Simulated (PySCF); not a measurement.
C₂H₆ClNSi₂

```json
{"atom": "N", "x (Å)": "-2.4360", "y (Å)": "1.9328", "z (Å)": "0.8063"}
{"atom": "C", "x (Å)": "-1.9996", "y (Å)": "0.9040", "z (Å)": "0.5539"}
{"atom": "Si", "x (Å)": "-1.2807", "y (Å)": "-0.7699", "z (Å)": "0.1325"}
{"atom": "C", "x (Å)": "0.3180", "y (Å)": "-0.4259", "z (Å)": "-0.8400"}
{"atom": "Si", "x (Å)": "1.6721", "y (Å)": "0.5420", "z (Å)": "0.0857"}
{"atom": "Cl", "x (Å)": "2.2968", "y (Å)": "-0.5769", "z (Å)": "1.6451"}
{"atom": "H", "x (Å)": "-2.2795", "y (Å)": "-1.4493", "z (Å)": "-0.6992"}
{"atom": "H", "x (Å)": "-1.0501", "y (Å)": "-1.4649", "z (Å)": "1.3984"}
{"atom": "H", "x (Å)": "0.7261", "y (Å)": "-1.3823", "z (Å)": "-1.1711"}
{"atom": "H", "x (Å)": "0.0655", "y (Å)": "0.1247", "z (Å)": "-1.7469"}
{"atom": "H", "x (Å)": "2.8184", "y (Å)": "0.7638", "z (Å)": "-0.7954"}
{"atom": "H", "x (Å)": "1.1503", "y (Å)": "1.8013", "z (Å)": "0.6047"}
```

Geometry: GFN2-xTB.

Method: PBE0/pcSseg-1, SCF density, gas phase, non-relativistic in PySCF.

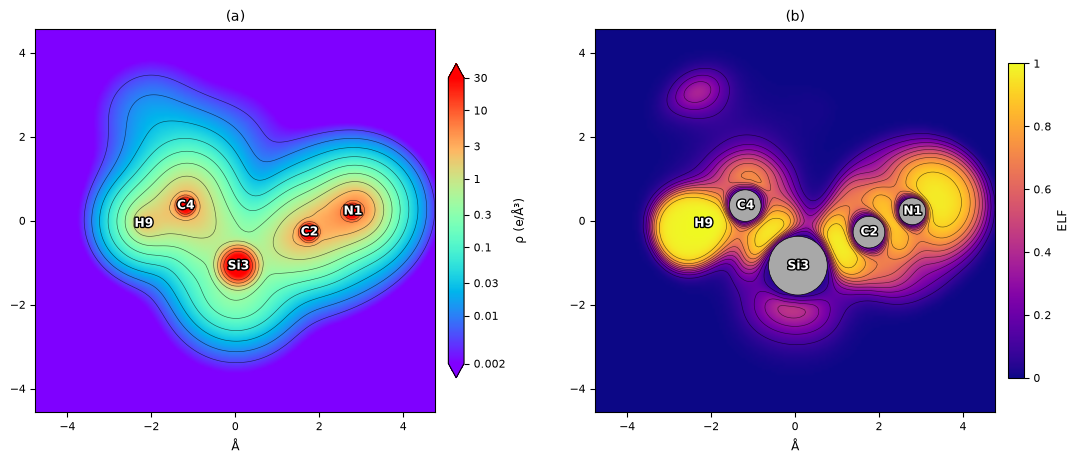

Figure 1. (a) electron density; (b) ELF on the plane of atoms C2, Si3 and C4. Grey discs cover the atomic cores in the ELF map.

Q: What does the map show?

A: Atoms in the plane: N, C, Si and H.
C–N (1.15 Å): the density is about 3.6 e/Å³ at the midpoint; the ELF peaks at about 0.90 between the atoms (a short, multiple covalent bond).
C–Si (1.87 Å): ρ is about 0.88 e/Å³ halfway; the ELF peaks at about 1 between the atoms: a shared electron pair.
C–H (1.09 Å): the density is about 1.9 e/Å³ at the midpoint; the ELF climbs to about 1 towards the hydrogen, as it does in any bond to H: an ordinary covalent bond to hydrogen.
The ELF also peaks beside N1, away from the bonds: lone-pair regions.

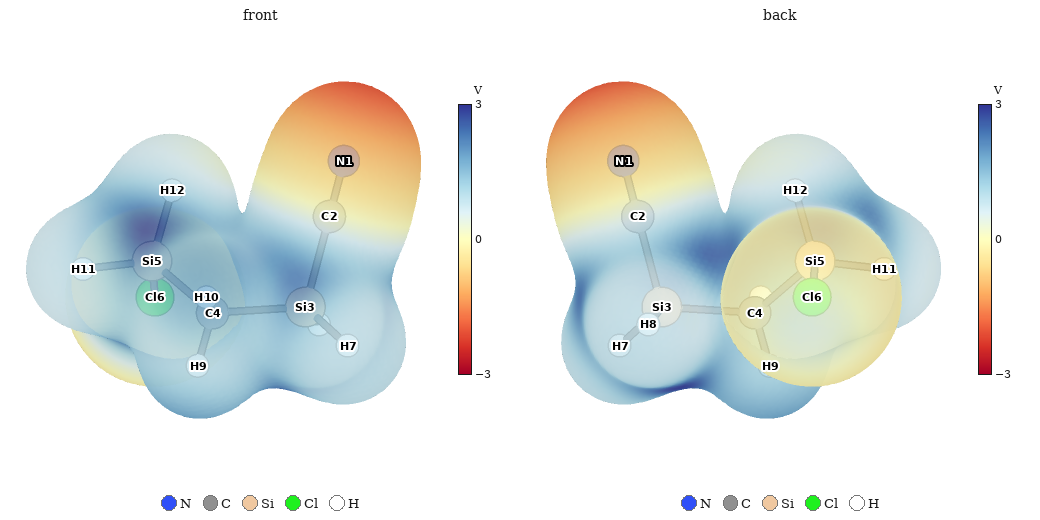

Figure 2. The electrostatic potential painted on the density surface at 0.004 e/bohr³, seen from the front and from behind; red is negative and blue positive.

Q: Where is the surface potential most negative and most positive?

A: The most negative region (about −1.9 V) lies over N1, the most positive (about +2.8 V) over Si3 and Si5. Cl6 shows a σ-hole: about +0.3 V at the tip opposite its bond, against about −0.1 V on its flanks. N1 is a likely acceptor of a hydrogen bond.

The PBE0/pcSseg-1 NMR shielding run behind this (12 atoms in its input) took 14 s on one thread of AMD EPYC 9R45, with a peak memory of 0.72 GiB. The host was shared with other jobs.
